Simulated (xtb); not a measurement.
Geometry relaxation, with input and output: GaBrF$_{2}$ (part 1 of 2)

The run: geometry relaxation of GaBrF$_{2}$, SMILES [F][Ga]([F])[Br]. Method and program: GFN2-xTB (xtb 6.7.1 later snapshot).

The geometry comes from this level: PBE0-D4/def2-TZVP.

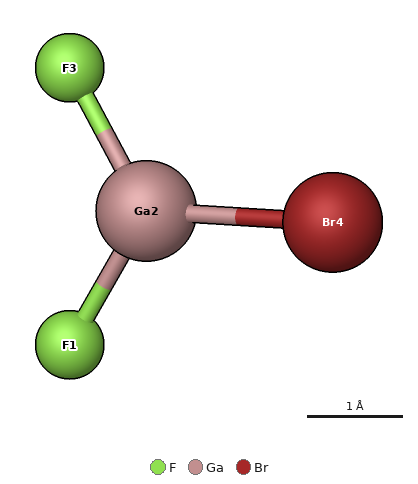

*The structure as given in the input (ball-and-stick view, seen at a tilt; atoms are numbered from 1 in the order of the input). Sticks mark near contacts.*

**Input (struc.xyz)**
```
4

F     -0.791100    -0.453200     1.527800
Ga     0.056900    -0.066300     0.069400
F      1.694200    -0.619800    -0.023200
Br    -0.904500     1.079000    -1.594200
```

Hardware: 1 thread of Arm Neoverse V2, 24 GiB of memory available, shared host.

Command:
```bash
xtb struc.xyz --opt vtight > out.txt 2> xtb.err
```

**Output**
```
* xtb version 6.7.1
   ID    Z sym.   atoms
    1    9 F      1, 3
    2   31 Ga     2
    3   35 Br     4

           -------------------------------------------------
          |                Calculation Setup                |
           -------------------------------------------------

          program call               : xtb struc.xyz --opt vtight
          coordinate file            : struc.xyz
          omp threads                :                     1

           -------------------------------------------------
          |                 G F N 2 - x T B                 |
           -------------------------------------------------

      * Hamiltonian:
        H0-scaling (s, p, d)           1.850000    2.230000    2.230000
        zeta-weighting                 0.500000
      * Dispersion:
        s8                             2.700000
        a1                             0.520000
        a2                             5.000000
        s9                             5.000000
      * Repulsion:
        kExp                           1.500000    1.000000
        rExp                           1.000000
      * Coulomb:
        alpha                          2.000000
        third order                    shell-resolved
        anisotropic                    true
        a3                             3.000000
        a5                             4.000000
        cn-shift                       1.200000
        cn-exp                         4.000000
        max-rad                        5.000000

          ...................................................
          :                      SETUP                      :
          :.................................................:
          :  # basis functions                  28          :
          :  # atomic orbitals                  26          :
          :  # shells                           10          :
          :  # electrons                        24          :
          :  max. iterations                   250          :
          :  Hamiltonian                  GFN2-xTB          :
          :  restarted?                      false          :
          :  GBSA solvation                  false          :
          :  PC potential                    false          :
          :  electronic temp.          300.0000000     K    :
          :  accuracy                    1.0000000          :
          :  -> integral cutoff          0.2500000E+02      :
          :  -> integral neglect         0.1000000E-07      :
          :  -> SCF convergence          0.1000000E-05 Eh   :
          :  -> wf. convergence          0.1000000E-03 e    :
          :  Broyden damping             0.4000000          :
          :  net charge                          0          :
          :  unpaired electrons                  0          :
          ...................................................

 iter      E             dE          RMSdq      gap      omega  full diag
   1    -14.9025592 -0.149026E+02  0.180E+01    4.05       0.0  T
   2    -14.9279902 -0.254310E-01  0.106E+01    3.54       1.0  T
   3    -14.9248329  0.315728E-02  0.362E+00    3.94       1.0  T
   4    -14.9318918 -0.705895E-02  0.185E+00    3.56       1.0  T
   5    -14.9321317 -0.239879E-03  0.152E+00    3.58       1.0  T
   6    -14.9327346 -0.602926E-03  0.595E-01    3.61       1.0  T
   7    -14.9328589 -0.124246E-03  0.203E-01    3.66       1.0  T
   8    -14.9329073 -0.484121E-04  0.717E-02    3.64       1.0  T
   9    -14.9329148 -0.752831E-05  0.283E-02    3.65       1.8  T
  10    -14.9329159 -0.107244E-05  0.244E-03    3.64      20.5  T
  11    -14.9329159 -0.293961E-08  0.938E-04    3.64      53.3  T
  12    -14.9329159 -0.117565E-08  0.919E-05    3.64     544.1  T

   *** convergence criteria satisfied after 12 iterations ***

         #    Occupation            Energy/Eh            Energy/eV
      -------------------------------------------------------------
         1        2.0000           -0.9007757             -24.5114
       ...           ...                  ...                  ...
         6        2.0000           -0.5469007             -14.8819
         7        2.0000           -0.5438639             -14.7993
         8        2.0000           -0.5425327             -14.7631
         9        2.0000           -0.5329274             -14.5017
        10        2.0000           -0.5267170             -14.3327
        11        2.0000           -0.5070979             -13.7988
        12        2.0000           -0.5033749             -13.6975 (HOMO)
        13                         -0.3694242             -10.0525 (LUMO)
        14                         -0.1741338              -4.7384
        15                         -0.0782822              -2.1302
        16                         -0.0527521              -1.4355
        17                         -0.0420786              -1.1450
       ...                                ...                  ...
        26                          2.1728402              59.1260
      -------------------------------------------------------------
                  HL-Gap            0.1339507 Eh            3.6450 eV
             Fermi-level           -0.4363995 Eh          -11.8750 eV

 SCC (total)                   0 d,  0 h,  0 min,  0.003 sec
 SCC setup                      ...        0 min,  0.000 sec (  1.895%)
 Dispersion                     ...        0 min,  0.000 sec (  0.616%)
 classical contributions        ...        0 min,  0.000 sec (  0.137%)
 integral evaluation            ...        0 min,  0.000 sec ( 15.509%)
 iterations                     ...        0 min,  0.002 sec ( 60.011%)
 molecular gradient             ...        0 min,  0.001 sec ( 20.138%)
 printout                       ...        0 min,  0.000 sec (  1.418%)

         :::::::::::::::::::::::::::::::::::::::::::::::::::::
         ::                     SUMMARY                     ::
         :::::::::::::::::::::::::::::::::::::::::::::::::::::
         :: total energy             -14.918385036369 Eh    ::
         :: gradient norm              0.005420748340 Eh/a0 ::
         :: HOMO-LUMO gap              3.644982954896 eV    ::
         ::.................................................::
         :: SCC energy               -14.932915590261 Eh    ::
         :: -> isotropic ES            0.049514928837 Eh    ::
         :: -> anisotropic ES         -0.002515177621 Eh    ::
         :: -> anisotropic XC         -0.017637645183 Eh    ::
         :: -> dispersion             -0.002110022462 Eh    ::
         :: repulsion energy           0.014530553892 Eh    ::
         :: add. restraining           0.000000000000 Eh    ::
         :: total charge               0.000000000000 e     ::
         :::::::::::::::::::::::::::::::::::::::::::::::::::::

      -----------------------------------------------------------
     |                   =====================                   |
     |                        A N C O P T                        |
     |                   =====================                   |
     |               Approximate Normal Coordinate               |
     |                Rational Function Optimizer                |
      -----------------------------------------------------------

          ...................................................
          :                      SETUP                      :
          :.................................................:
          :   optimization level         verytight          :
          :   max. optcycles                   200          :
          :   ANC micro-cycles                  20          :
          :   degrees of freedom                 6          :
          :.................................................:
          :   RF solver                   davidson          :
          :   write xtbopt.log                true          :
          :   linear?                        false          :
          :   energy convergence         0.1000000E-06 Eh   :
          :   grad. convergence          0.2000000E-03 Eh/α :
          :   maximum RF displ.          1.0000000          :
          :   Hlow (freq-cutoff)         0.1000000E-01      :
          :   Hmax (freq-cutoff)         5.0000000          :
          :   S6 in model hess.         20.0000000          :
          ...................................................

generating ANC from exact Hessian ...
Using Lindh-Hessian (1995)
 Shifting diagonal of input Hessian by    9.7895715769200642E-003
 Lowest  eigenvalues of input Hessian
    0.000000    0.000000    0.000000    0.000000    0.000000    0.000000
    0.010000    0.019992    0.063785    0.144170    0.863165    1.257012
 Highest eigenvalues
    0.010000    0.019992    0.063785    0.144170    0.863165    1.257012

........................................................................
.............................. CYCLE    1 ..............................
........................................................................

 iter      E             dE          RMSdq      gap      omega  full diag
   1    -14.9329159 -0.149329E+02  0.433E-05    3.64       0.0  T
   2    -14.9329159 -0.195399E-11  0.276E-05    3.64    1810.3  T
   3    -14.9329159 -0.911271E-12  0.777E-06    3.64    6431.9  T
     SCC iter.                  ...        0 min,  0.000 sec
     gradient                   ...        0 min,  0.001 sec
 * total energy  :   -14.9183850 Eh     change       -0.1911538E-10 Eh
   gradient norm :     0.0054213 Eh/α   predicted     0.0000000E+00 (-100.00%)
   displ. norm   :     0.0459866 α      lambda       -0.2257235E-03
   maximum displ.:     0.0330353 α      in ANC's #4, #3, #5, ...

........................................................................
.............................. CYCLE    2 ..............................
........................................................................

 iter      E             dE          RMSdq      gap      omega  full diag
   1    -14.9315185 -0.149315E+02  0.131E-01    3.51       0.0  T
   2    -14.9315533 -0.348307E-04  0.171E-01    3.51       1.0  T
   3    -14.9315541 -0.796778E-06  0.155E-01    3.51       1.0  T
   4    -14.9315558 -0.161713E-05  0.539E-02    3.51       1.0  T
   5    -14.9315568 -0.105031E-05  0.368E-02    3.50       1.4  T
   6    -14.9315574 -0.627945E-06  0.938E-03    3.50       5.3  T
   7    -14.9315575 -0.387651E-07  0.203E-03    3.50      24.7  T
   8    -14.9315575 -0.503443E-09  0.157E-03    3.50      31.9  T
   9    -14.9315575 -0.605732E-09  0.161E-04    3.50     310.1  T
  10    -14.9315575 -0.955502E-11  0.228E-05    3.50    2196.5  T
     SCC iter.                  ...        0 min,  0.001 sec
     gradient                   ...        0 min,  0.001 sec
 * total energy  :   -14.9184321 Eh     change       -0.4709198E-04 Eh
   gradient norm :     0.0062252 Eh/α   predicted    -0.1131021E-03 ( 140.17%)
   displ. norm   :     0.0148183 α      lambda       -0.6276700E-04
   maximum displ.:     0.0106660 α      in ANC's #3, #4, #5, ...

........................................................................
.............................. CYCLE    3 ..............................
........................................................................

 iter      E             dE          RMSdq      gap      omega  full diag
   1    -14.9319132 -0.149319E+02  0.427E-02    3.54       0.0  T
   2    -14.9319176 -0.446920E-05  0.818E-02    3.55       1.0  T
   3    -14.9319177 -0.108067E-06  0.744E-02    3.55       1.0  T
   4    -14.9319180 -0.281886E-06  0.133E-02    3.55       3.8  T
   5    -14.9319181 -0.102628E-06  0.131E-02    3.54       3.8  T
   6    -14.9319182 -0.682236E-07  0.236E-03    3.55      21.2  T
   7    -14.9319182 -0.631378E-09  0.153E-03    3.55      32.7  T
   8    -14.9319182 -0.405864E-09  0.757E-04    3.55      66.0  T
   9    -14.9319182 -0.200318E-09  0.503E-05    3.55     994.4  T
     SCC iter.                  ...        0 min,  0.001 sec
     gradient                   ...        0 min,  0.001 sec
 * total energy  :   -14.9184719 Eh     change       -0.3976919E-04 Eh
   gradient norm :     0.0030358 Eh/α   predicted    -0.3139254E-04 ( -21.06%)
   displ. norm   :     0.0059014 α      lambda       -0.1705027E-04
   maximum displ.:     0.0055084 α      in ANC's #5, #3, #4, ...

........................................................................
.............................. CYCLE    4 ..............................
........................................................................

 iter      E             dE          RMSdq      gap      omega  full diag
   1    -14.9318830 -0.149319E+02  0.271E-02    3.54       0.0  T
   2    -14.9318844 -0.134444E-05  0.521E-02    3.55       1.0  T
   3    -14.9318847 -0.386064E-06  0.391E-02    3.55       1.3  T
   4    -14.9318849 -0.195327E-06  0.517E-03    3.55       9.7  T
   5    -14.9318850 -0.100921E-07  0.386E-03    3.55      12.9  T
   6    -14.9318850 -0.137098E-08  0.115E-03    3.55      43.7  T
   7    -14.9318850 -0.649726E-09  0.392E-04    3.55     127.4  T
   8    -14.9318850 -0.899849E-10  0.137E-04    3.55     366.2  T
     SCC iter.                  ...        0 min,  0.001 sec
     gradient                   ...        0 min,  0.001 sec
 * total energy  :   -14.9184840 Eh     change       -0.1212929E-04 Eh
   gradient norm :     0.0014865 Eh/α   predicted    -0.8525201E-05 ( -29.71%)
   displ. norm   :     0.0108867 α      lambda       -0.1053494E-04
   maximum displ.:     0.0092517 α      in ANC's #5, #4, #3, ...

........................................................................
.............................. CYCLE    5 ..............................
........................................................................

 iter      E             dE          RMSdq      gap      omega  full diag
   1    -14.9315845 -0.149316E+02  0.491E-02    3.53       0.0  T
   2    -14.9315880 -0.347025E-05  0.702E-02    3.54       1.0  T
   3    -14.9315896 -0.155392E-05  0.437E-02    3.54       1.1  T
   4    -14.9315899 -0.359240E-06  0.505E-03    3.54       9.9  T
   5    -14.9315899 -0.316818E-08  0.238E-03    3.54      21.0  T
   6    -14.9315899 -0.208545E-08  0.186E-03    3.54      26.9  T
   7    -14.9315899 -0.174951E-08  0.404E-04    3.54     123.8  T
   8    -14.9315899 -0.107107E-09  0.171E-04    3.54     292.3  T
     SCC iter.                  ...        0 min,  0.001 sec
     gradient                   ...        0 min,  0.001 sec
 * total energy  :   -14.9184903 Eh     change       -0.6273619E-05 Eh
   gradient norm :     0.0006446 Eh/α   predicted    -0.5269612E-05 ( -16.00%)
   displ. norm   :     0.0034269 α      lambda       -0.9167462E-06
   maximum displ.:     0.0026328 α      in ANC's #1, #5, #3, ...

........................................................................
.............................. CYCLE    6 ..............................
........................................................................
```

The xtb run behind this (4 atoms in its input) took 0.04 s of wall time on one thread of Arm Neoverse V2. The machine was shared with other jobs, which can slow a run.
